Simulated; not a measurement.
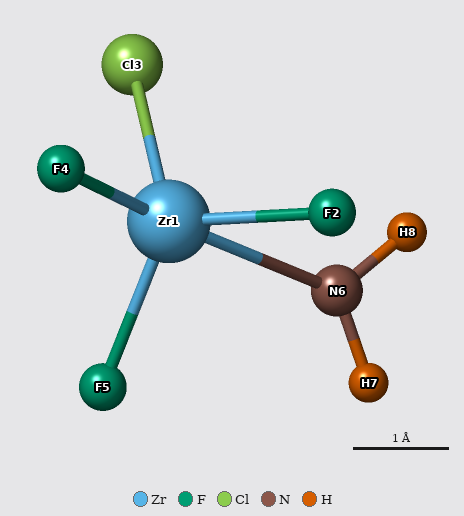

Figure 1. The structure as given in the input (ball-and-stick view, seen at a tilt; atoms are numbered from 1 in the order of the input). Sticks mark near contacts. Bond lengths as drawn: Cl–Zr 2.38 Å, F–Zr 1.91 to 1.96 Å, H–N 1.03 Å and N–Zr 2.38 Å.

Geometry relaxation, with input and output: ZrNH₂ClF₃

- system: ZrNH₂ClF₃, multiplicity 2
- method: UKS B3LYP-D4/def2-SVP

It belongs to a series of runs on one base structure; here: end point A relaxed. Figures and captions count atoms from 1; the log counts them from 0 in places.

Input file:
```yaml
crystal:
  periodic: [false, false, false]
  atoms:
    - { symbol: Zr, position_ang: [-0.102484, 0.177665, 0.650816] }
    - { symbol: F, position_ang: [-0.971833, 1.46371, 1.845454] }
    - { symbol: Cl, position_ang: [2.271035, 0.313214, 0.496362] }
    - { symbol: F, position_ang: [-0.695451, 0.898441, -1.020202] }
    - { symbol: F, position_ang: [-0.842371, -1.585987, 0.582597] }
    - { symbol: "N", position_ang: [0.285683, -0.396555, 2.928477] }
    - { symbol: H, position_ang: [-0.298206, -1.024444, 3.502366] }
    - { symbol: H, position_ang: [0.864827, 0.153954, 3.576331] }
magnetization:
  spin_polarized: true
  initial_magnetization: 1
basis:
  gaussian: { orbitals: def2-SVP }
hamiltonian:
  xc: b3lyp
  dispersion: d4
relax:
  f_tol: 0.03
  max_steps: 50
```

Launched with:
```bash
dft run input.yaml --threads 4 --pin off --max-ram 5120MiB --backend cpu --events-out ev --progress --plain --runs-dir out
```

Output:
```
The last accepted step is kept in [file] (removed where the run ends without a failure and the disk answers)
Engine: dft, aarch64-unknown-linux-gnu
Functional definition: B3LYP
  parameter a0 = 0.2
  parameter ax = 0.72
  parameter ac = 0.81
  exchange = (1 - a0 - ax)*slater_x + ax*b88_x + a0*exact_x
  correlation = (1 - ac)*vwn_rpa_c + ac*lyp_c
1210 factors; integrals over basis functions are off by at most 3.3e-4 eV
mean field evaluation 1: about -23454.9208 eV, gradient 6.2e1 eV
mean field evaluation 2: about -23289.8849 eV, gradient 1.9e2 eV
mean field evaluation 4: about -23472.1999 eV, gradient 1.9e1 eV
mean field evaluation 8: about -23473.4947 eV, gradient 4.6e-1 eV
mean field evaluation 16: about -23473.5390 eV, gradient 2.6e-3 eV
mean field -23473.53904150 eV, -862.6366488387 hartree, gradient 4.7e-5 eV, S^2 0.753650; 0 other end points of the search recorded, 0 dependent functions left out
the calculation of the forces begins
reference -23473.53937457 eV, -862.6366610790 hartree; 33, 32 occupied and 82, 83 virtual orbitals, 1210 factors
relax step   1: F+E_penalty+E_count = -23473.84401274 eV  Δ(F+E_penalty+E_count) = +0.000e0 eV  max|allowed force component| = 5.463e-1 eV/Å  Δτ_max = 0.0000 Å  (36 SCF iters, accepted)
these checks for a lower state are left out or cut short: starts, cluster_reference, orbital_swaps, neighbouring_geometries, increment
1210 factors; integrals over basis functions are off by at most 3.0e-4 eV
mean field -23473.57093813 eV, -862.6378210186 hartree, gradient 1.2e-5 eV, S^2 0.753465; 0 other end points of the search recorded, 0 dependent functions left out
[... from here on the field's lines of each further geometry are left out, up to the last ...]
relax step   2: F+E_penalty+E_count = -23473.87478745 eV  Δ(F+E_penalty+E_count) = -3.077e-2 eV  max|allowed force component| = 2.017e-1 eV/Å  Δτ_max = 0.1030 Å  (38 SCF iters, accepted)
relax step   3: F+E_penalty+E_count = -23473.89411380 eV  Δ(F+E_penalty+E_count) = -1.933e-2 eV  max|allowed force component| = 4.468e-1 eV/Å  Δτ_max = 0.1323 Å  (37 SCF iters, accepted)
relax step   4: F+E_penalty+E_count = -23473.90601639 eV  Δ(F+E_penalty+E_count) = -1.190e-2 eV  max|allowed force component| = 1.667e-1 eV/Å  Δτ_max = 0.0551 Å  (38 SCF iters, accepted)
relax step   5: F+E_penalty+E_count = -23473.92858601 eV  Δ(F+E_penalty+E_count) = -2.257e-2 eV  max|allowed force component| = 1.638e-1 eV/Å  Δτ_max = 0.2000 Å  (38 SCF iters, accepted)
relax step   6: F+E_penalty+E_count = -23473.93858657 eV  Δ(F+E_penalty+E_count) = -1.000e-2 eV  max|allowed force component| = 1.020e-1 eV/Å  Δτ_max = 0.1015 Å  (37 SCF iters, accepted)
relax step   7: F+E_penalty+E_count = -23473.94907285 eV  Δ(F+E_penalty+E_count) = -1.049e-2 eV  max|allowed force component| = 8.710e-1 eV/Å  Δτ_max = 0.1956 Å  (36 SCF iters, accepted)
relax step   8: F+E_penalty+E_count = -23473.96262673 eV  Δ(F+E_penalty+E_count) = -1.355e-2 eV  max|allowed force component| = 6.158e-1 eV/Å  Δτ_max = 0.1538 Å  (37 SCF iters, accepted)
relax step   9: F+E_penalty+E_count = -23473.94773410 eV  Δ(F+E_penalty+E_count) = +1.489e-2 eV  max|allowed force component| = 1.238e0 eV/Å  Δτ_max = 0.1943 Å  (37 SCF iters, rejected (line search))
relax step  10: F+E_penalty+E_count = -23473.98941854 eV  Δ(F+E_penalty+E_count) = -2.679e-2 eV  max|allowed force component| = 2.490e-1 eV/Å  Δτ_max = 0.0972 Å  (37 SCF iters, accepted)
relax step  11: F+E_penalty+E_count = -23473.99569896 eV  Δ(F+E_penalty+E_count) = -6.280e-3 eV  max|allowed force component| = 1.803e-1 eV/Å  Δτ_max = 0.0981 Å  (35 SCF iters, accepted)
relax step  12: F+E_penalty+E_count = -23473.99698758 eV  Δ(F+E_penalty+E_count) = -1.289e-3 eV  max|allowed force component| = 1.073e-1 eV/Å  Δτ_max = 0.0289 Å  (37 SCF iters, accepted)
relax step  13: F+E_penalty+E_count = -23473.99766819 eV  Δ(F+E_penalty+E_count) = -6.806e-4 eV  max|allowed force component| = 4.220e-2 eV/Å  Δτ_max = 0.0149 Å  (36 SCF iters, accepted)
the calculation of the forces begins
reference -23473.68506020 eV, -862.6420149273 hartree; 33, 32 occupied and 82, 83 virtual orbitals, 1210 factors
relax step  14: F+E_penalty+E_count = -23473.99779426 eV  Δ(F+E_penalty+E_count) = -1.261e-4 eV  max|allowed force component| = 7.400e-3 eV/Å  Δτ_max = 0.0088 Å  (29 SCF iters, accepted)
1210 factors; integrals over basis functions are off by at most 3.0e-4 eV
mean field evaluation 128: about -23473.6847 eV, gradient 3.2e-3 eV
```

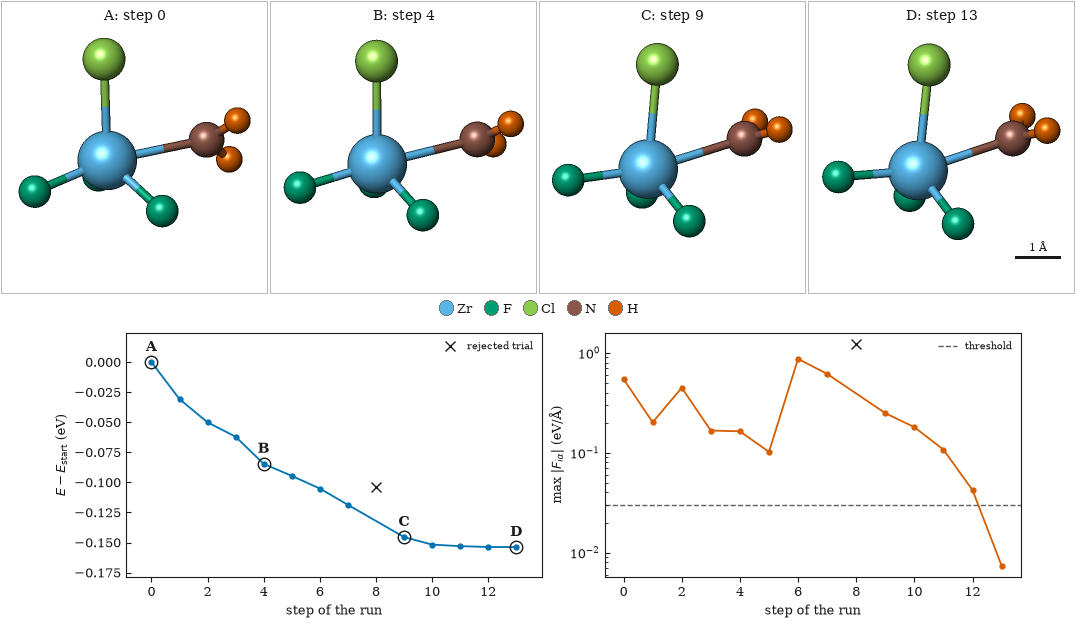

Figure 2. Frames of the relaxation (ball-and-stick view, seen at a tilt) above the curves, on which the letters mark them (the first geometry is step 0 here and step 1 in the log).

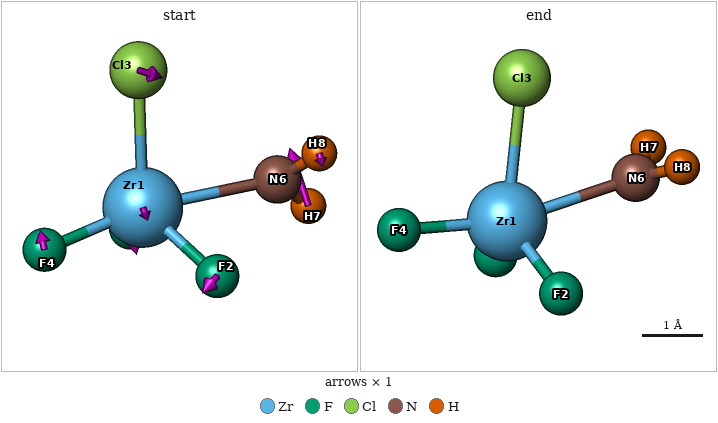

Figure 3. Before (left) and after (right) the relaxation, at one scale (ball-and-stick view, seen at a tilt). The pink arrows give the displacements, at true length. The largest move after the best rigid fit is that of H7, 1.03 Å. By element the largest moves are H 1.03 Å, Cl 0.48 Å, F 0.48 Å, Zr 0.25 Å, N 0.03 Å. Among the contacts that change: Zr1–Cl3 2.382 → 2.440 Å, Zr1–F2 1.959 → 1.909 Å, Zr1–N6 2.381 → 2.356 Å, N6–H7 1.032 → 1.028 Å. Among the angles that change: F2–Zr1–N6 69.3° → 85.9°, Cl3–Zr1–N6 85.0° → 69.6°, Cl3–Zr1–F4 103.3° → 96.6°. After 13 geometry steps the energy has fallen by 0.154 eV. Largest force component: 0.55 eV/Å at the start, 0.0074 eV/Å at the end. The line search rejected the trial step at point 8 (counted from 0) and went back. (Atoms are counted from 1 in the order of the input.)

```
mean field -23473.68472833 eV, -862.6420027310 hartree, gradient 1.5e-5 eV, S^2 0.755008; 1 other end points of the search recorded, 0 dependent functions left out
the calculation of the forces begins
reference -23473.68506020 eV, -862.6420149273 hartree; 33, 32 occupied and 82, 83 virtual orbitals, 1210 factors
Total energy: -23473.99812614 eV, -862.6535198883 hartree
Atom 0 at    -0.319878     0.251422     0.740865 Å, force     0.005505    -0.002015     0.006506 eV/Å
Atom 1 at    -1.181869     1.733657     1.580559 Å, force    -0.000770     0.000041    -0.000353 eV/Å
Atom 2 at     2.109877     0.108179     0.907650 Å, force    -0.002261    -0.000546    -0.001237 eV/Å
Atom 3 at    -0.384186     0.772102    -1.099381 Å, force    -0.000400     0.000700     0.000294 eV/Å
Atom 4 at    -1.309897    -1.380668     0.700558 Å, force    -0.000205    -0.000462    -0.000845 eV/Å
Atom 5 at     0.315439    -0.392581     2.915948 Å, force    -0.003320     0.003597    -0.007400 eV/Å
Atom 6 at     0.608072    -1.341085     3.181699 Å, force     0.000906     0.000446     0.002170 eV/Å
Atom 7 at     0.673642     0.248973     3.634304 Å, force     0.000544    -0.001760     0.000864 eV/Å
Dipole moment:     0.239056    -0.262589     0.890360 e Å
```

Trajectory as extended XYZ (Å, eV, eV/Å), 14 frames, from step=1 to step=14:
```
8
Properties=species:S:1:pos:R:3:forces:R:3 step=1 energy=-23473.84401
Zr   -0.1025    0.1777    0.6508   -0.3358   0.4524   0.3416
F    -0.9718    1.4637    1.8455    0.1603  -0.2505  -0.5463
Cl    2.2710    0.3132    0.4964   -0.0079  -0.0035  -0.0265
F    -0.6955    0.8984   -1.0202    0.0333  -0.0398   0.0593
F    -0.8424   -1.5860    0.5826    0.0204   0.0660  -0.0080
N     0.2857   -0.3966    2.9285    0.0529  -0.2620   0.2521
H    -0.2982   -1.0244    3.5024    0.0591   0.0236  -0.0567
H     0.8648    0.1540    3.5763    0.0178   0.0138  -0.0155
8
Properties=species:S:1:pos:R:3:forces:R:3 step=2 energy=-23473.87479
Zr   -0.1130    0.2023    0.6610   -0.1633   0.1862   0.0053
F    -1.0078    1.5159    1.7643    0.1187  -0.1495  -0.1088
Cl    2.2603    0.3172    0.4878    0.0381   0.0174   0.0225
F    -0.6781    0.8910   -1.0308    0.0379  -0.0597   0.0266
F    -0.8577   -1.5573    0.5991   -0.0388  -0.0102   0.0030
N     0.3137   -0.4437    2.9531   -0.1441   0.2017   0.0859
H    -0.2624   -1.0741    3.5294    0.0996  -0.0855  -0.0302
H     0.8563    0.1487    3.5984    0.0519  -0.1004  -0.0043
8
Properties=species:S:1:pos:R:3:forces:R:3 step=3 energy=-23473.89411
Zr   -0.1360    0.2320    0.6653   -0.1365   0.1235  -0.1494
F    -1.0474    1.5859    1.6785    0.0348  -0.0065   0.0415
Cl    2.2400    0.3318    0.4947    0.0589  -0.0040   0.1030
F    -0.6396    0.8610   -1.0692    0.0292  -0.0812   0.0675
F    -0.8942   -1.5221    0.6305   -0.0525  -0.0588   0.0222
N     0.2826   -0.4217    2.9816   -0.0566  -0.1900   0.4468
H    -0.1761   -1.1738    3.5406    0.2375   0.3233  -0.3635
H     0.8819    0.1070    3.6402   -0.1148  -0.1064  -0.1680
8
Properties=species:S:1:pos:R:3:forces:R:3 step=4 energy=-23473.90602
Zr   -0.1424    0.2359    0.6688   -0.1059   0.0885  -0.1069
F    -1.0430    1.6031    1.6696    0.0095   0.0196   0.0456
Cl    2.2362    0.3308    0.5149    0.0561  -0.0112   0.0953
F    -0.6350    0.8465   -1.0733    0.0144  -0.0564   0.0131
F    -0.9125   -1.5145    0.6486   -0.0430  -0.0472   0.0241
N     0.2811   -0.4149    2.9798    0.0108  -0.0809   0.1618
H    -0.1396   -1.1991    3.5080    0.0935   0.1076  -0.1667
H     0.8663    0.1122    3.6459   -0.0354  -0.0201  -0.0663
8
Properties=species:S:1:pos:R:3:forces:R:3 step=5 energy=-23473.92859
Zr   -0.1657    0.2620    0.6699    0.0627  -0.0067   0.1638
F    -1.0253    1.6727    1.6425    0.0078  -0.0045  -0.0154
Cl    2.2291    0.3219    0.5777   -0.0657  -0.0169   0.0549
F    -0.6261    0.7923   -1.1034   -0.0107  -0.0071  -0.0713
F    -0.9688   -1.4755    0.7307   -0.0451  -0.0114  -0.0428
N     0.2907   -0.4140    2.9678   -0.0600  -0.0089  -0.0722
H    -0.0081   -1.3037    3.3996    0.1285   0.1302  -0.0346
H     0.7854    0.1444    3.6774   -0.0174  -0.0748   0.0177
8
Properties=species:S:1:pos:R:3:forces:R:3 step=6 energy=-23473.93859
Zr   -0.1745    0.2581    0.6931   -0.0914   0.0771  -0.0984
F    -1.0307    1.6828    1.6458   -0.0069   0.0260  -0.0122
Cl    2.2182    0.2980    0.6080    0.0301  -0.0311   0.0747
F    -0.6005    0.7776   -1.0961   -0.0033  -0.0030  -0.0272
F    -1.0104   -1.4645    0.7415   -0.0210  -0.0238  -0.0036
N     0.2918   -0.3962    2.9501    0.0068  -0.0480   0.0232
H     0.0711   -1.3247    3.3396    0.1020   0.0639   0.0328
H     0.7463    0.1688    3.6802   -0.0162  -0.0612   0.0106
8
Properties=species:S:1:pos:R:3:forces:R:3 step=7 energy=-23473.94907
Zr   -0.2125    0.2810    0.7015   -0.2045  -0.0745  -0.1756
F    -1.0679    1.7431    1.5882    0.0077   0.0185   0.0365
Cl    2.1873    0.2466    0.7123    0.0391  -0.0090   0.0571
F    -0.5715    0.7603   -1.1212    0.0730  -0.0478   0.1566
F    -1.0773   -1.4289    0.7572    0.0001   0.0593  -0.0274
N     0.2835   -0.3980    2.9540    0.0670  -0.5974   0.1850
H     0.2469   -1.3936    3.2889    0.1082   0.8710  -0.1830
H     0.7226    0.1895    3.6813   -0.0906  -0.2202  -0.0492
8
Properties=species:S:1:pos:R:3:forces:R:3 step=8 energy=-23473.96263
Zr   -0.2480    0.2629    0.6876   -0.1783   0.0123   0.2370
F    -1.0597    1.7368    1.6018   -0.0010  -0.0616  -0.0881
Cl    2.1522    0.1847    0.8292    0.1464  -0.0011  -0.1151
F    -0.5572    0.7692   -1.1329    0.0926  -0.0039   0.0407
F    -1.1608   -1.4216    0.7142    0.0360   0.0788   0.0168
N     0.3226   -0.3836    2.9273   -0.1207  -0.4209   0.2868
H     0.3936   -1.3753    3.2465    0.0748   0.6158  -0.1423
H     0.6685    0.2269    3.6886   -0.0498  -0.2194  -0.2359
8
Properties=species:S:1:pos:R:3:forces:R:3 step=9 energy=-23473.94773 accepted=F
Zr   -0.2926    0.2612    0.7214   -0.2046   0.0401  -0.0470
F    -1.1133    1.7604    1.5841    0.0165  -0.0836  -0.0645
Cl    2.1172    0.1316    0.8521    0.0026  -0.0237   0.0854
F    -0.4512    0.7713   -1.1188    0.0146  -0.0249   0.1060
F    -1.2350   -1.4043    0.7072    0.0101   0.0809  -0.0122
N     0.2431   -0.3897    2.9519    0.9398  -1.0636   0.4025
H     0.5825   -1.3695    3.2012   -0.5450   1.2381  -0.2935
H     0.6604    0.2392    3.6630   -0.2341  -0.1633  -0.1767
8
Properties=species:S:1:pos:R:3:forces:R:3 step=10 energy=-23473.98942
Zr   -0.2842    0.2665    0.7162   -0.0257  -0.0417   0.1074
F    -1.1262    1.7467    1.5835   -0.0112  -0.0107  -0.0227
Cl    2.1311    0.1692    0.8462    0.0396  -0.0115  -0.0028
F    -0.4610    0.7594   -1.1231    0.0103   0.0094  -0.0083
F    -1.2242   -1.3993    0.7253   -0.0023   0.0350  -0.0079
N     0.3108   -0.3929    2.9260    0.0301  -0.1491   0.1406
H     0.4793   -1.3699    3.2222    0.0002   0.2490  -0.0862
H     0.6856    0.2202    3.6659   -0.0410  -0.0803  -0.1201
8
Properties=species:S:1:pos:R:3:forces:R:3 step=11 energy=-23473.99570
Zr   -0.3097    0.2613    0.7323   -0.0453  -0.0328   0.0209
F    -1.1646    1.7455    1.5778    0.0015  -0.0116  -0.0234
Cl    2.1138    0.1368    0.8958    0.0113  -0.0063   0.0047
F    -0.4071    0.7583   -1.1141    0.0028  -0.0011   0.0370
F    -1.2823   -1.3842    0.7167    0.0129   0.0408  -0.0120
N     0.3039   -0.3929    2.9205    0.1366  -0.1686   0.1073
H     0.5701   -1.3547    3.1881   -0.0721   0.1803  -0.0795
H     0.6871    0.2298    3.6451   -0.0478  -0.0005  -0.0549
8
Properties=species:S:1:pos:R:3:forces:R:3 step=12 energy=-23473.99699
Zr   -0.3154    0.2582    0.7381   -0.0157  -0.0227  -0.0136
F    -1.1726    1.7449    1.5755    0.0015  -0.0083  -0.0072
Cl    2.1125    0.1263    0.9022   -0.0091  -0.0034   0.0075
F    -0.3943    0.7593   -1.1080    0.0007  -0.0026   0.0323
F    -1.2997   -1.3793    0.7128    0.0091   0.0257  -0.0077
N     0.3086   -0.3949    2.9172    0.0973  -0.1073   0.0808
H     0.5974   -1.3489    3.1809   -0.0562   0.1035  -0.0587
H     0.6747    0.2344    3.6436   -0.0275   0.0152  -0.0334
8
Properties=species:S:1:pos:R:3:forces:R:3 step=13 energy=-23473.99767
Zr   -0.3190    0.2531    0.7422   -0.0109  -0.0026  -0.0163
F    -1.1786    1.7392    1.5769   -0.0034   0.0023   0.0053
Cl    2.1103    0.1163    0.9089    0.0056  -0.0032   0.0017
F    -0.3861    0.7637   -1.1008    0.0029   0.0048  -0.0019
F    -1.3115   -1.3777    0.7038    0.0016  -0.0014   0.0031
N     0.3142   -0.3943    2.9147    0.0283  -0.0088   0.0422
H     0.6103   -1.3428    3.1781   -0.0124   0.0023  -0.0149
H     0.6715    0.2425    3.6384   -0.0116   0.0067  -0.0192
8
Properties=species:S:1:pos:R:3:forces:R:3 step=14 energy=-23473.99779
Zr   -0.3199    0.2514    0.7409    0.0055  -0.0020   0.0065
F    -1.1819    1.7337    1.5806   -0.0008   0.0000  -0.0004
Cl    2.1099    0.1082    0.9076   -0.0023  -0.0005  -0.0012
F    -0.3842    0.7721   -1.0994   -0.0004   0.0007   0.0003
F    -1.3099   -1.3807    0.7006   -0.0002  -0.0005  -0.0008
N     0.3154   -0.3926    2.9159   -0.0033   0.0036  -0.0074
H     0.6081   -1.3411    3.1817    0.0009   0.0004   0.0022
H     0.6736    0.2490    3.6343    0.0005  -0.0018   0.0009
```

Key numbers:

| quantity | value |
| --- | --- |
| outcome | converged |
| total energy | −23473.9981 eV |
| mean-field energy | −23473.6851 eV |
| ⟨S²⟩ | 0.755 |
| largest force (length of the vector) at the end | 0.009 eV/Å |
| hardware | 4 threads of Arm Neoverse V2, 24 GiB of memory available, shared host |
| wall time | 43 s (CPU time 2.7 min) |
| peak memory | 0.42 GiB |
